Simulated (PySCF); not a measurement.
**Geometry relaxation, with input and output: C₂H₃F₂ (part 1 of 2)**

- system: C₂H₃F₂, multiplicity 2, SMILES [CH2]C(F)F
- method: HF/6-31G*, UHF (PySCF 2.14.0)

The geometry comes from this level: PBE0-D4/def2-TZVP symmetrised.

Figures and captions count atoms from 1; PySCF's output counts them from 0.

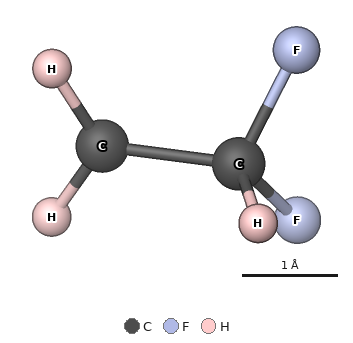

**Figure 1.** The structure as given in the input (ball-and-stick view, seen at a tilt). Bond lengths as drawn: C–C 1.47 Å, C–F 1.36 Å and C–H 1.08 to 1.10 Å.

### Key numbers

```json
{"quantity": "outcome", "value": "converged"}
{"quantity": "total energy", "value": "−276.305536 hartree"}
{"quantity": "basis functions", "value": "62"}
{"quantity": "⟨S²⟩", "value": "0.761"}
{"quantity": "zero-point energy", "value": "0.049271 hartree"}
{"quantity": "dipole moment", "value": "2.35 D"}
{"quantity": "wavenumbers, lowest and highest", "value": "141 and 3465 cm⁻¹"}
{"quantity": "hardware", "value": "1 thread of Intel Xeon (Sapphire Rapids), 32 GiB of memory available, shared host"}
{"quantity": "wall time", "value": "38 s"}
{"quantity": "peak memory", "value": "0.16 GiB"}
```

### Input (input.py)
```python
import numpy
from pyscf import gto, scf, symm
from pyscf.hessian import thermo
from pyscf.geomopt.geometric_solver import kernel as optimise

mol = gto.M(
    atom='''
C     -0.519067     1.366992    -0.163445
C      0.297733     0.140792    -0.147845
F      0.448833    -0.320508     1.124455
F     -0.296867    -0.842508    -0.877245
H     -1.108467     1.601892    -1.038045
H     -0.427067     2.075592     0.647055
H      1.308633     0.276992    -0.559245
''',
    verbose=3,
    max_memory=1860,
    spin=1,
    charge=0,
    basis='6-31g*',
)

calc0 = scf.UHF(mol)
calc0.conv_tol = 1e-10
converged, mol_eq = optimise(calc0, maxsteps=80)
print('converged:', converged)
print(mol_eq.tostring())

calc0.reset(mol_eq)
mol = mol_eq
calc0.kernel()
etot = calc0.e_tot
print(f'total energy: {etot:.8f} hartree')
hess = calc0.Hessian().kernel()
modes = thermo.harmonic_analysis(mol, hess)
print('frequencies (1/cm)', numpy.round(modes['freq_wavenumber'], 1))
symm.geom.TOLERANCE = 1e-3  # for the symmetry number
th = thermo.thermo(calc0, modes['freq_au'], 298.15, 101325)
thermo.dump_thermo(mol, th)
```

Launch command:
```bash
OMP_NUM_THREADS=1 python input.py
```

### Output
```
#|     Arguments passed to driver run_optimizer():      |#
customengine              <pyscf.geomopt.geometric_solver.PySCFEngine object>
maxiter                   80
----------------------------------------------------------
Custom engine selected.
Bonds will be generated from interatomic distances less than 1.20 times sum of covalent radii
21 internal coordinates being used (instead of 21 Cartesians)
Internal coordinate system (atoms numbered from 1):
Distance 1-2
Distance 1-5
Distance 1-6
Distance 2-3
Distance 2-4
Distance 2-7
Angle 2-1-6
Angle 5-1-6
Angle 1-2-3
Angle 1-2-4
Angle 1-2-7
Angle 3-2-4
Angle 3-2-7
Angle 4-2-7
Out-of-Plane 1-2-5-6
Dihedral 5-1-2-3
Dihedral 5-1-2-4
Dihedral 5-1-2-7
Dihedral 6-1-2-3
Dihedral 6-1-2-4
Dihedral 6-1-2-7
Translation-X 1-7
Translation-Y 1-7
Translation-Z 1-7
Rotation-A 1-7
Rotation-B 1-7
Rotation-C 1-7
<class 'geometric.internal.Distance'> : 6
<class 'geometric.internal.Angle'> : 8
<class 'geometric.internal.OutOfPlane'> : 1
<class 'geometric.internal.Dihedral'> : 6
<class 'geometric.internal.TranslationX'> : 1
<class 'geometric.internal.TranslationY'> : 1
<class 'geometric.internal.TranslationZ'> : 1
<class 'geometric.internal.RotationA'> : 1
<class 'geometric.internal.RotationB'> : 1
<class 'geometric.internal.RotationC'> : 1
> ===== Optimization Info: ====
> Job type: Energy minimization
> Maximum number of optimization cycles: 80
> Initial / maximum trust radius (Angstrom): 0.100 / 0.300
> Convergence Criteria:
> Will converge when all 5 criteria are reached:
>  |Delta-E| < 1.00e-06
>  RMS-Grad  < 3.00e-04
>  Max-Grad  < 4.50e-04
>  RMS-Disp  < 1.20e-03
>  Max-Disp  < 1.80e-03
> === End Optimization Info ===

Geometry optimization cycle 1
Cartesian coordinates (Angstrom)
 Atom        New coordinates             dX        dY        dZ
   C  -0.519067   1.366992  -0.163445    0.000000  0.000000  0.000000
   C   0.297733   0.140792  -0.147845    0.000000  0.000000  0.000000
   F   0.448833  -0.320508   1.124455    0.000000  0.000000  0.000000
   F  -0.296867  -0.842508  -0.877245    0.000000  0.000000  0.000000
   H  -1.108467   1.601892  -1.038045    0.000000  0.000000  0.000000
   H  -0.427067   2.075592   0.647055    0.000000  0.000000  0.000000
   H   1.308633   0.276992  -0.559245   -0.000000  0.000000  0.000000

WARN: Mole.unit (angstrom) is changed to Bohr

WARN: HOMO -0.120806356083619 >= LUMO -0.120806356083619

converged SCF energy = -276.304600305798  <S^2> = 0.76167375  2S+1 = 2.0116399
--------------- UHF_Scanner gradients ---------------
         x                y                z
0 C     0.0081613449    -0.0083813082    -0.0007557254
1 C    -0.0144490651     0.0165647215     0.0008918627
2 F     0.0029023363    -0.0049585175     0.0137420718
3 F    -0.0053302733    -0.0107336953    -0.0086197694
4 H    -0.0039268941     0.0010436120    -0.0052970484
5 H     0.0003848613     0.0040102611     0.0052397899
6 H     0.0122576901     0.0024549263    -0.0052011812
----------------------------------------------
cycle 1: E = -276.304600306  dE = -276.305  norm(grad) = 0.0365068
Step    0 : Gradient = 1.380e-02/2.200e-02 (rms/max) Energy = -276.3046003058
Hessian Eigenvalues: 2.30000e-02 2.66849e-02 5.00000e-02 ... 3.59333e-01 5.25944e-01 5.27362e-01

Geometry optimization cycle 2
Cartesian coordinates (Angstrom)
 Atom        New coordinates             dX        dY        dZ
   C  -0.523196   1.366849  -0.161889   -0.004129 -0.000143  0.001556
   C   0.307696   0.140459  -0.151374    0.009963 -0.000333 -0.003529
   F   0.445451  -0.316213   1.108152   -0.003382  0.004295 -0.016303
   F  -0.290679  -0.831017  -0.866002    0.006188  0.011491  0.011243
   H  -1.105144   1.601970  -1.029340    0.003323  0.000078  0.008705
   H  -0.431010   2.070823   0.639677   -0.003943 -0.004769 -0.007378
   H   1.300614   0.266373  -0.553540   -0.008019 -0.010619  0.005705
converged SCF energy = -276.30547131393  <S^2> = 0.76130621  2S+1 = 2.0112744
--------------- UHF_Scanner gradients ---------------
         x                y                z
0 C     0.0007148281    -0.0007840003    -0.0001711922
1 C     0.0010639595     0.0048921562    -0.0017157814
2 F    -0.0005608189    -0.0010595659    -0.0002340396
3 F    -0.0000871426    -0.0006475832     0.0010019461
4 H     0.0002364563    -0.0004060821     0.0008980063
5 H    -0.0002561686    -0.0008330882    -0.0005334930
6 H    -0.0011111137    -0.0011618366     0.0007545539
----------------------------------------------
cycle 2: E = -276.305471314  dE = -0.000871008  norm(grad) = 0.00610837
Step    1 : Displace = 1.261e-02/1.723e-02 (rms/max) Trust = 1.000e-01 (=) Grad = 2.309e-03/5.292e-03 (rms/max) E (change) = -276.3054713139 (-8.710e-04) Quality = 0.955
Hessian Eigenvalues: 2.29986e-02 2.64070e-02 5.00000e-02 ... 3.82786e-01 5.19541e-01 5.27012e-01

Geometry optimization cycle 3
Cartesian coordinates (Angstrom)
 Atom        New coordinates             dX        dY        dZ
   C  -0.525591   1.365686  -0.159921   -0.002394 -0.001163  0.001968
   C   0.305094   0.135231  -0.149024   -0.002602 -0.005227  0.002350
   F   0.448802  -0.316436   1.110882    0.003351 -0.000223  0.002730
   F  -0.290543  -0.832586  -0.869748    0.000136 -0.001569 -0.003746
   H  -1.101912   1.602897  -1.031661    0.003232  0.000927 -0.002321
   H  -0.429066   2.073419   0.639060    0.001944  0.002597 -0.000617
   H   1.296947   0.271033  -0.553902   -0.003667  0.004660 -0.000363
converged SCF energy = -276.305512916369  <S^2> = 0.76135851  2S+1 = 2.0113264
--------------- UHF_Scanner gradients ---------------
         x                y                z
0 C     0.0005802781     0.0006404055    -0.0002049694
1 C     0.0002064271    -0.0001008695    -0.0002517210
2 F     0.0002150326     0.0002484447     0.0004789095
3 F    -0.0001225100    -0.0000579746    -0.0005643367
4 H    -0.0000555654    -0.0003377014     0.0003198013
5 H    -0.0002413055    -0.0002797856    -0.0000589392
6 H    -0.0005823570    -0.0001125191     0.0002812555
----------------------------------------------
cycle 3: E = -276.305512916  dE = -4.16024e-05  norm(grad) = 0.0015393
Step    2 : Displace = 4.609e-03/6.286e-03 (rms/max) Trust = 1.414e-01 (+) Grad = 5.818e-04/8.882e-04 (rms/max) E (change) = -276.3055129164 (-4.160e-05) Quality = 0.995
Hessian Eigenvalues: 2.23293e-02 2.32022e-02 5.00000e-02 ... 3.60002e-01 5.26089e-01 5.35143e-01

Geometry optimization cycle 4
Cartesian coordinates (Angstrom)
 Atom        New coordinates             dX        dY        dZ
   C  -0.528259   1.364424  -0.159143   -0.002668 -0.001262  0.000778
   C   0.304598   0.134592  -0.148491   -0.000496 -0.000639  0.000533
   F   0.448960  -0.318257   1.110388    0.000158 -0.001821 -0.000494
   F  -0.289791  -0.834250  -0.867960    0.000752 -0.001663  0.001788
   H  -1.100924   1.605500  -1.032953    0.000988  0.002603 -0.001292
   H  -0.427750   2.073997   0.638388    0.001316  0.000577 -0.000672
   H   1.296898   0.273238  -0.554544   -0.000049  0.002205 -0.000641
converged SCF energy = -276.305521315006  <S^2> = 0.76135678  2S+1 = 2.0113247
--------------- UHF_Scanner gradients ---------------
         x                y                z
0 C     0.0004154119     0.0005006709    -0.0003631425
1 C    -0.0001321115    -0.0005550576     0.0002389421
2 F     0.0000236203    -0.0000004521     0.0000695518
3 F    -0.0000050419     0.0000854466    -0.0000485351
4 H    -0.0003122114    -0.0000705118     0.0000116867
5 H    -0.0001544871    -0.0000567439     0.0001733464
6 H     0.0001648197     0.0000966479    -0.0000818493
----------------------------------------------
cycle 4: E = -276.305521315  dE = -8.39864e-06  norm(grad) = 0.00107506
Step    3 : Displace = 2.317e-03/3.064e-03 (rms/max) Trust = 2.000e-01 (+) Grad = 4.063e-04/7.451e-04 (rms/max) E (change) = -276.3055213150 (-8.399e-06) Quality = 1.357
Hessian Eigenvalues: 9.12171e-03 2.30546e-02 5.00000e-02 ... 4.64458e-01 5.23710e-01 5.51445e-01

Geometry optimization cycle 5
Cartesian coordinates (Angstrom)
 Atom        New coordinates             dX        dY        dZ
   C  -0.533148   1.361939  -0.155619   -0.004889 -0.002485  0.003524
   C   0.302986   0.134226  -0.147920   -0.001612 -0.000367  0.000572
   F   0.450226  -0.320260   1.109437    0.001266 -0.002002 -0.000951
   F  -0.289426  -0.835827  -0.866666    0.000365 -0.001578  0.001295
   H  -1.095687   1.606209  -1.035371    0.005237  0.000709 -0.002418
   H  -0.425864   2.075938   0.637460    0.001887  0.001942 -0.000928
   H   1.294644   0.277019  -0.555636   -0.002253  0.003781 -0.001093
converged SCF energy = -276.305528962439  <S^2> = 0.76129882  2S+1 = 2.0112671
--------------- UHF_Scanner gradients ---------------
         x                y                z
0 C     0.0002671544     0.0005451497     0.0000608543
1 C    -0.0004954578    -0.0007502959     0.0001822814
2 F    -0.0001776277     0.0000101700    -0.0004755276
3 F     0.0001620534     0.0001125408     0.0003513801
4 H    -0.0001868283    -0.0002445860    -0.0002160177
5 H    -0.0000585902     0.0001237666     0.0002852790
6 H     0.0004892962     0.0002032549    -0.0001882496
----------------------------------------------
cycle 5: E = -276.305528962  dE = -7.64743e-06  norm(grad) = 0.00148046
Step    4 : Displace = 4.122e-03/6.523e-03 (rms/max) Trust = 2.828e-01 (+) Grad = 5.596e-04/9.174e-04 (rms/max) E (change) = -276.3055289624 (-7.647e-06) Quality = 1.268
Hessian Eigenvalues: 4.03797e-03 2.31305e-02 5.00000e-02 ... 4.53324e-01 5.31451e-01 6.08703e-01

Geometry optimization cycle 6
Cartesian coordinates (Angstrom)
 Atom        New coordinates             dX        dY        dZ
   C  -0.539847   1.357485  -0.153245   -0.006698 -0.004454  0.002373
   C   0.301289   0.133623  -0.146902   -0.001697 -0.000602  0.001018
   F   0.452433  -0.321044   1.109873    0.002206 -0.000785  0.000436
   F  -0.287921  -0.838307  -0.865631    0.001505 -0.002480  0.001035
   H  -1.091127   1.611552  -1.037307    0.004560  0.005343 -0.001936
   H  -0.422584   2.075126   0.634940    0.003280 -0.000812 -0.002520
   H   1.291489   0.280809  -0.556043   -0.003156  0.003790 -0.000407
converged SCF energy = -276.30553415206  <S^2> = 0.76119694  2S+1 = 2.0111658
--------------- UHF_Scanner gradients ---------------
         x                y                z
0 C    -0.0000520455    -0.0000510683    -0.0002589394
1 C    -0.0002862669    -0.0004159104     0.0005061036
2 F    -0.0000795372    -0.0000922647    -0.0004237776
3 F     0.0001808479     0.0002886278     0.0003548819
4 H    -0.0001443804     0.0001475752    -0.0000504716
5 H     0.0000831954    -0.0000077222     0.0000270147
6 H     0.0002981867     0.0001307627    -0.0001548116
```
